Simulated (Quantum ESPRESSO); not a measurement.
# Ta(100) under a row of overlayers, part 3 of 11

Aim: how a monolayer of each of several elements shifts the work function of Ta(100).

Quantum ESPRESSO 7.5; plane-wave DFT, PBE, GBRV ultrasoft pseudopotentials.

So far. Step 4 (Self-consistent run, clean face): Inside the slab this potential holds the local part of the pseudopotentials, which can be repulsive at the nuclei; only its value in the vacuum has a meaning of its own. Step 5 (Projected density of states, clean face): The atomic orbitals miss 0.1 % of the occupied states; for empty states the projections can miss much more.

## 6. Relaxation with pw.x, N overlayer

System of this step: Ta(100), 5 layers, one monolayer of N on top sites. The cell holds 6 atoms: 5 Ta and 1 N. Its edges and angles: a = 3.310 Å, b = 3.310 Å, c = 25.620 Å, α = 90.0°, β = 90.0°, γ = 90.0°. It derives from Ta. Vacuum lies along c.

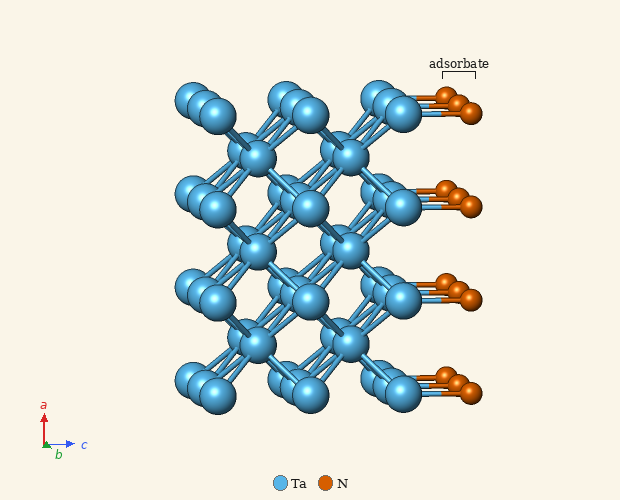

The cell of this step (tantalum blue, nitrogen orange). 3×2×1 cells are drawn. Some periodic images of atoms are drawn too.

The input, N.relax.in:

```
&control
  prefix = 'N.relax'
  outdir = './out'
  pseudo_dir = './pseudo'
  nstep = 40
  forc_conv_thr = 0.001
  calculation = 'relax'
/
&system
  ibrav = 0
  nat = 6
  ntyp = 2
  ecutwfc = 40
  ecutrho = 200
  occupations = 'smearing'
  smearing = 'mv'
  degauss = 0.02
/
&electrons
  conv_thr = 1e-07
  mixing_beta = 0.4
  electron_maxstep = 120
  mixing_mode = 'local-TF'
/
&ions
/
ATOMIC_SPECIES
  Ta  180.9479  ta_pbe_v1.uspp.F.UPF
  N   14.0070  n_pbe_v1.2.uspp.F.UPF
CELL_PARAMETERS angstrom
  3.31000000000000 0.00000000000000 0.00000000000000
  0.00000000000000 3.31000000000000 0.00000000000000
  0.00000000000000 0.00000000000000 25.62000000000000
ATOMIC_POSITIONS crystal
  Ta  0.000000000000 0.000000000000 0.323965651835 0 0 0
  Ta  0.500000000000 0.500000000000 0.388563622170 0 0 0
  Ta  0.000000000000 0.000000000000 0.453161592506 0 0 0
  Ta  0.500000000000 0.500000000000 0.517759562842
  Ta  0.000000000000 0.000000000000 0.582357533177
  N   0.000000000000 0.000000000000 0.676424668228
K_POINTS automatic
  8 8 1 0 0 0
```

The run is started by

```bash
> OMP_NUM_THREADS=1 mpirun -n 4 pw.x -nk 4 -in N.relax.in > N.relax.out
```

What it wrote:

```text
[banner, memory and clock lines left out]
Program PWSCF v.7.5 starts
[...]
Message from routine setup:
[...]
number of electrons       =        70.00
     number of Kohn-Sham states=           42
     kinetic-energy cutoff     =      40.0000  Ry
     charge density cutoff     =     200.0000  Ry
[...]
number of k points=    15  Marzari-Vanderbilt smearing, width (Ry)=  0.0200
[...]
Dense  grid:    90381 G-vectors     FFT dimensions: (  30,  30, 225)
[...]
negative rho (up, down):  4.733E-01 0.000E+00
     Starting wfcs are   69 randomized atomic wfcs
[...]
negative rho (up, down):  4.781E-01 0.000E+00
[...]
estimated scf accuracy    <       4.25519154 Ry
[...]
negative rho (up, down):  4.803E-01 0.000E+00
[...]
estimated scf accuracy    <       2.93918513 Ry
[...]
negative rho (up, down):  4.898E-01 0.000E+00
[...]
estimated scf accuracy    <       1.09829021 Ry
[...]
negative rho (up, down):  4.873E-01 0.000E+00
[...]
estimated scf accuracy    <       0.95088357 Ry
[...]
negative rho (up, down):  4.891E-01 0.000E+00
[...]
estimated scf accuracy    <       0.19979610 Ry
[...]
negative rho (up, down):  4.943E-01 0.000E+00
[...]
estimated scf accuracy    <       0.92739104 Ry
[...]
negative rho (up, down):  4.936E-01 0.000E+00
[...]
estimated scf accuracy    <       0.35489709 Ry
[...]
negative rho (up, down):  4.923E-01 0.000E+00
[...]
estimated scf accuracy    <       0.02494756 Ry
[...]
negative rho (up, down):  4.926E-01 0.000E+00
[...]
estimated scf accuracy    <       0.01389040 Ry
[...]
negative rho (up, down):  4.917E-01 0.000E+00
[...]
estimated scf accuracy    <       0.00901630 Ry
[...]
negative rho (up, down):  4.917E-01 0.000E+00
[...]
estimated scf accuracy    <       0.00475795 Ry
[...]
negative rho (up, down):  4.911E-01 0.000E+00
[...]
estimated scf accuracy    <       0.00284586 Ry
[...]
negative rho (up, down):  4.918E-01 0.000E+00
[...]
estimated scf accuracy    <       0.01664816 Ry
[...]
negative rho (up, down):  4.923E-01 0.000E+00
[...]
estimated scf accuracy    <       0.00038730 Ry
[...]
negative rho (up, down):  4.933E-01 0.000E+00
[...]
estimated scf accuracy    <       0.00219910 Ry
[...]
negative rho (up, down):  4.939E-01 0.000E+00
[...]
estimated scf accuracy    <       0.00124461 Ry
[...]
negative rho (up, down):  4.927E-01 0.000E+00
[...]
estimated scf accuracy    <       0.00012615 Ry
[...]
negative rho (up, down):  4.926E-01 0.000E+00
[...]
estimated scf accuracy    <       0.00010383 Ry
[...]
negative rho (up, down):  4.925E-01 0.000E+00
[...]
estimated scf accuracy    <       0.00000487 Ry
[...]
negative rho (up, down):  4.923E-01 0.000E+00
[...]
estimated scf accuracy    <       0.00000491 Ry
[...]
negative rho (up, down):  4.923E-01 0.000E+00
[...]
estimated scf accuracy    <       0.00000132 Ry
[...]
negative rho (up, down):  4.923E-01 0.000E+00
[...]
estimated scf accuracy    <       0.00000080 Ry
[...]
negative rho (up, down):  4.923E-01 0.000E+00
[...]
the Fermi energy is     2.4685 ev
!    total energy              =    -728.96689210 Ry
     estimated scf accuracy    <       0.00000009 Ry
     smearing contrib. (-TS)   =      -0.00118594 Ry
     internal energy E=F+TS    =    -728.96570616 Ry
[...]
one-electron contribution =   -5213.93463432 Ry
     hartree contribution      =    2602.42321293 Ry
     xc contribution           =    -215.60504213 Ry
     ewald contribution        =    2098.15075737 Ry
     convergence has been achieved in  23 iterations
     negative rho (up, down):  4.923E-01 0.000E+00
[...]
Total force =     0.213387     Total SCF correction =     0.000936
[...]
negative rho (up, down):  4.894E-01 0.000E+00
[...]
negative rho (up, down):  4.892E-01 0.000E+00
[...]
estimated scf accuracy    <       0.69734015 Ry
[...]
negative rho (up, down):  4.893E-01 0.000E+00
[...]
estimated scf accuracy    <       0.83218643 Ry
[...]
negative rho (up, down):  4.894E-01 0.000E+00
[...]
estimated scf accuracy    <       0.01994913 Ry
[...]
negative rho (up, down):  4.895E-01 0.000E+00
[...]
estimated scf accuracy    <       0.00987072 Ry
[...]
negative rho (up, down):  4.896E-01 0.000E+00
[...]
estimated scf accuracy    <       0.00024224 Ry
[...]
negative rho (up, down):  4.896E-01 0.000E+00
[...]
estimated scf accuracy    <       0.00014274 Ry
[...]
negative rho (up, down):  4.896E-01 0.000E+00
[...]
estimated scf accuracy    <       0.00017458 Ry
[...]
negative rho (up, down):  4.896E-01 0.000E+00
[...]
estimated scf accuracy    <       0.00001658 Ry
[...]
negative rho (up, down):  4.896E-01 0.000E+00
[...]
estimated scf accuracy    <       0.00000302 Ry
[...]
negative rho (up, down):  4.896E-01 0.000E+00
[...]
estimated scf accuracy    <       0.00000296 Ry
[...]
negative rho (up, down):  4.896E-01 0.000E+00
[...]
estimated scf accuracy    <       0.00000166 Ry
[...]
negative rho (up, down):  4.896E-01 0.000E+00
[...]
estimated scf accuracy    <       0.00000093 Ry
[...]
negative rho (up, down):  4.895E-01 0.000E+00
[...]
estimated scf accuracy    <       0.00000046 Ry
[...]
negative rho (up, down):  4.895E-01 0.000E+00
[...]
estimated scf accuracy    <       0.00000011 Ry
[...]
negative rho (up, down):  4.895E-01 0.000E+00
[...]
estimated scf accuracy    <       0.00000013 Ry
[...]
negative rho (up, down):  4.895E-01 0.000E+00
[...]
the Fermi energy is     2.4281 ev
!    total energy              =    -729.01468507 Ry
     estimated scf accuracy    <          8.5E-09 Ry
     smearing contrib. (-TS)   =      -0.00111921 Ry
     internal energy E=F+TS    =    -729.01356586 Ry
[...]
one-electron contribution =   -5194.80307224 Ry
     hartree contribution      =    2592.77784984 Ry
     xc contribution           =    -215.61329526 Ry
     ewald contribution        =    2088.62495179 Ry
     convergence has been achieved in  16 iterations
     negative rho (up, down):  4.895E-01 0.000E+00
[...]
Total force =     0.232699     Total SCF correction =     0.000236
[...]
WARNING: bfgs curvature condition failed, Theta= 0.734
[...]
negative rho (up, down):  4.888E-01 0.000E+00
[...]
negative rho (up, down):  4.885E-01 0.000E+00
[...]
estimated scf accuracy    <       1.16030864 Ry
[...]
estimated scf accuracy    <       0.00058623 Ry
[...]
negative rho (up, down):  4.892E-01 0.000E+00
[...]
estimated scf accuracy    <       0.00163199 Ry
[...]
negative rho (up, down):  4.893E-01 0.000E+00
[...]
estimated scf accuracy    <       0.00014104 Ry
[...]
negative rho (up, down):  4.895E-01 0.000E+00
[...]
estimated scf accuracy    <       0.00000557 Ry
[...]
negative rho (up, down):  4.896E-01 0.000E+00
[...]
estimated scf accuracy    <       0.00001676 Ry
[...]
negative rho (up, down):  4.898E-01 0.000E+00
[...]
estimated scf accuracy    <       0.00000144 Ry
[...]
negative rho (up, down):  4.898E-01 0.000E+00
[...]
estimated scf accuracy    <       0.00000075 Ry
[...]
negative rho (up, down):  4.899E-01 0.000E+00
[...]
estimated scf accuracy    <       0.00000030 Ry
[...]
negative rho (up, down):  4.899E-01 0.000E+00
[...]
estimated scf accuracy    <       0.00000020 Ry
[...]
negative rho (up, down):  4.899E-01 0.000E+00
[...]
the Fermi energy is     2.4582 ev
!    total energy              =    -729.10449526 Ry
     estimated scf accuracy    <       0.00000002 Ry
     smearing contrib. (-TS)   =      -0.00168397 Ry
     internal energy E=F+TS    =    -729.10281129 Ry
[...]
one-electron contribution =   -5132.11979325 Ry
     hartree contribution      =    2561.79565618 Ry
     xc contribution           =    -216.08829528 Ry
     ewald contribution        =    2057.30962106 Ry
     convergence has been achieved in  16 iterations
     negative rho (up, down):  4.899E-01 0.000E+00
[...]
Total force =     0.437035     Total SCF correction =     0.000068
[...]
negative rho (up, down):  4.903E-01 0.000E+00
[...]
negative rho (up, down):  4.905E-01 0.000E+00
[...]
estimated scf accuracy    <       1.10432836 Ry
[...]
negative rho (up, down):  4.900E-01 0.000E+00
[...]
estimated scf accuracy    <       0.35976572 Ry
[...]
negative rho (up, down):  4.901E-01 0.000E+00
[...]
estimated scf accuracy    <       0.06871572 Ry
[...]
negative rho (up, down):  4.904E-01 0.000E+00
[...]
estimated scf accuracy    <       0.01443825 Ry
[...]
negative rho (up, down):  4.907E-01 0.000E+00
[...]
estimated scf accuracy    <       0.01911715 Ry
[...]
negative rho (up, down):  4.912E-01 0.000E+00
[...]
estimated scf accuracy    <       0.01010466 Ry
[...]
negative rho (up, down):  4.912E-01 0.000E+00
[...]
estimated scf accuracy    <       0.00044503 Ry
[...]
negative rho (up, down):  4.913E-01 0.000E+00
[...]
estimated scf accuracy    <       0.00013395 Ry
[...]
negative rho (up, down):  4.912E-01 0.000E+00
[...]
estimated scf accuracy    <       0.00063454 Ry
[...]
negative rho (up, down):  4.910E-01 0.000E+00
[...]
estimated scf accuracy    <       0.00008737 Ry
[...]
negative rho (up, down):  4.906E-01 0.000E+00
[...]
estimated scf accuracy    <       0.00006734 Ry
[...]
negative rho (up, down):  4.905E-01 0.000E+00
[...]
estimated scf accuracy    <       0.00000885 Ry
[...]
negative rho (up, down):  4.903E-01 0.000E+00
[...]
estimated scf accuracy    <       0.00000173 Ry
[...]
negative rho (up, down):  4.903E-01 0.000E+00
[...]
estimated scf accuracy    <       0.00000258 Ry
[...]
negative rho (up, down):  4.903E-01 0.000E+00
[...]
estimated scf accuracy    <       0.00000021 Ry
[...]
negative rho (up, down):  4.903E-01 0.000E+00
[...]
the Fermi energy is     2.3824 ev
!    total energy              =    -729.14064272 Ry
     estimated scf accuracy    <       0.00000004 Ry
     smearing contrib. (-TS)   =       0.00023822 Ry
     internal energy E=F+TS    =    -729.14088094 Ry
[...]
one-electron contribution =   -5144.83506796 Ry
     hartree contribution      =    2567.93093502 Ry
     xc contribution           =    -215.87919561 Ry
     ewald contribution        =    2063.64244760 Ry
     convergence has been achieved in  16 iterations
     negative rho (up, down):  4.903E-01 0.000E+00
[...]
Total force =     0.032469     Total SCF correction =     0.000605
[...]
negative rho (up, down):  4.919E-01 0.000E+00
[...]
negative rho (up, down):  4.918E-01 0.000E+00
[...]
estimated scf accuracy    <       0.00700015 Ry
[...]
negative rho (up, down):  4.918E-01 0.000E+00
[...]
the Fermi energy is     2.3911 ev
!    total energy              =    -729.14198030 Ry
     estimated scf accuracy    <          1.2E-09 Ry
     smearing contrib. (-TS)   =      -0.00047564 Ry
     internal energy E=F+TS    =    -729.14150466 Ry
[...]
one-electron contribution =   -5158.90833402 Ry
     hartree contribution      =    2575.00096270 Ry
     xc contribution           =    -215.90136868 Ry
     ewald contribution        =    2070.66723535 Ry
     convergence has been achieved in  12 iterations
     negative rho (up, down):  4.908E-01 0.000E+00
[...]
Total force =     0.005785     Total SCF correction =     0.000064
[...]
negative rho (up, down):  4.907E-01 0.000E+00
[...]
negative rho (up, down):  4.906E-01 0.000E+00
[...]
estimated scf accuracy    <       0.00026939 Ry
[...]
negative rho (up, down):  4.906E-01 0.000E+00
[...]
estimated scf accuracy    <       0.00019353 Ry
[...]
negative rho (up, down):  4.906E-01 0.000E+00
[...]
estimated scf accuracy    <       0.00002170 Ry
[...]
negative rho (up, down):  4.906E-01 0.000E+00
[...]
estimated scf accuracy    <       0.00000149 Ry
[...]
negative rho (up, down):  4.906E-01 0.000E+00
[...]
estimated scf accuracy    <       0.00000037 Ry
[...]
negative rho (up, down):  4.906E-01 0.000E+00
[...]
estimated scf accuracy    <       0.00000044 Ry
[...]
negative rho (up, down):  4.906E-01 0.000E+00
[...]
estimated scf accuracy    <       0.00000004 Ry
[...]
negative rho (up, down):  4.906E-01 0.000E+00
[...]
estimated scf accuracy    <       0.00000002 Ry
[...]
negative rho (up, down):  4.906E-01 0.000E+00
[...]
estimated scf accuracy    <          9.9E-09 Ry
[...]
negative rho (up, down):  4.906E-01 0.000E+00
[...]
estimated scf accuracy    <          3.9E-09 Ry
[...]
negative rho (up, down):  4.906E-01 0.000E+00
[...]
the Fermi energy is     2.3910 ev
!    total energy              =    -729.14202982 Ry
     estimated scf accuracy    <          7.7E-10 Ry
     smearing contrib. (-TS)   =      -0.00049616 Ry
     internal energy E=F+TS    =    -729.14153366 Ry
[...]
one-electron contribution =   -5162.82966583 Ry
     hartree contribution      =    2576.96414804 Ry
     xc contribution           =    -215.90381828 Ry
     ewald contribution        =    2072.62780241 Ry
     convergence has been achieved in  11 iterations
     negative rho (up, down):  4.906E-01 0.000E+00
[...]
Total force =     0.006217     Total SCF correction =     0.000087
[...]
negative rho (up, down):  4.910E-01 0.000E+00
[...]
negative rho (up, down):  4.910E-01 0.000E+00
[...]
estimated scf accuracy    <       0.00067552 Ry
[...]
negative rho (up, down):  4.910E-01 0.000E+00
[...]
estimated scf accuracy    <       0.00053918 Ry
[...]
negative rho (up, down):  4.910E-01 0.000E+00
[...]
estimated scf accuracy    <       0.00004638 Ry
[...]
negative rho (up, down):  4.909E-01 0.000E+00
[...]
estimated scf accuracy    <       0.00000421 Ry
[...]
negative rho (up, down):  4.909E-01 0.000E+00
[...]
estimated scf accuracy    <       0.00000146 Ry
[...]
negative rho (up, down):  4.909E-01 0.000E+00
[...]
estimated scf accuracy    <       0.00000028 Ry
[...]
negative rho (up, down):  4.909E-01 0.000E+00
[...]
estimated scf accuracy    <       0.00000007 Ry
[...]
negative rho (up, down):  4.909E-01 0.000E+00
[...]
estimated scf accuracy    <       0.00000003 Ry
[...]
negative rho (up, down):  4.910E-01 0.000E+00
[...]
```

The job ended after 14 min (4 MPI ranks of Arm Neoverse V1, shared host; peak memory 1 GiB).

The steps of the relaxation:

| step | energy less that of the first step (eV) | largest force (eV/Å) |
| --- | --- | --- |
| 1 | 0.0000 | 3.9692 |
| 2 | -0.6503 | 4.3856 |
| 3 | -1.3933 | 4.4465 |
| 4 | -2.3007 | 2.1055 |
| 5 | -1.8722 | 8.0502 |
| 6 | -2.3640 | 0.6950 |
| 7 | -2.3719 | 0.3837 |
| 8 | -2.3758 | 0.3362 |
| 9 | -2.3792 | 0.2310 |
| 10 | -2.3817 | 0.0887 |
| 11 | -2.3822 | 0.1183 |
| 12 | -2.3829 | 0.1346 |
| 13 | -2.3840 | 0.1433 |
| 14 | -2.3856 | 0.1401 |
| 15 | -2.3875 | 0.1127 |
| 16 | -2.3886 | 0.0519 |
| 17 | -2.3887 | 0.0274 |
| 18 | -2.3887 | 0.0040 |

The atoms that moved most (Å):

| atom | dx | dy | dz | length |
| --- | --- | --- | --- | --- |
| N6 | 0.000 | 0.000 | -0.439 | 0.439 |
| Ta5 | 0.000 | 0.000 | 0.214 | 0.214 |
| Ta4 | 0.000 | 0.000 | 0.030 | 0.030 |

The relaxation lowers the energy by 398 meV an atom. On the free atoms the largest force ends at 0.004 eV/Å.

Numbers from this step:

```
free energy  : -9920.4886 eV
Fermi energy : 2.389 eV
```

(Part 3 of 11 ends here.)

[Logs are printed without paths, hosts, clocks, repeated set-up lines and the standing remarks that a program may print on its own settings, such as how far it seeks lower states.]

[Hosts, paths, dates, database ids (printed as entryN), source tags and the programs' standing remarks are cut or masked in the printed files.]

[Maps of the electrostatic potential energy from the unnamed code leave out the sawtooth potential of an applied field or a dipole correction, so their vacuum need not be flat; planar profiles and work functions include it.]
